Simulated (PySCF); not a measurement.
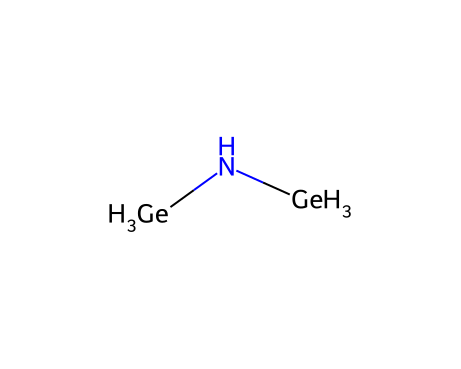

Structural formula above. Computed geometry: PBE0-D3(BJ)/def2-SVP optimisation. No frequency run is at hand to confirm it as a minimum.

What does the molecule look like in three dimensions?

It has 10 atoms: 2 germanium, 7 hydrogen and 1 nitrogen (Ge₂H₇N). As SMILES it reads `[GeH3][NH][GeH3]`. The point group is Cs. Coordination, clear cases only: 2 Ge tetrahedral.

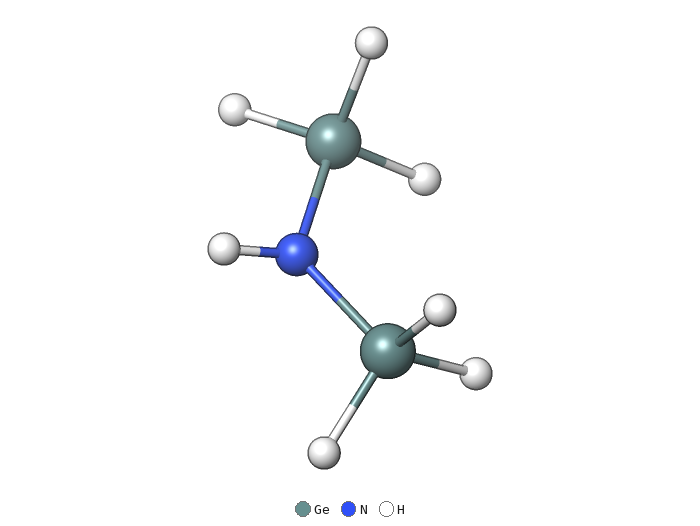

The PBE0-D3(BJ)/def2-SVP geometry optimisation behind this (10 atoms in its input) took 53 s of wall time on one thread of Arm Neoverse V1, with a peak memory of 0.52 GiB. The host was shared, so the time is rough.
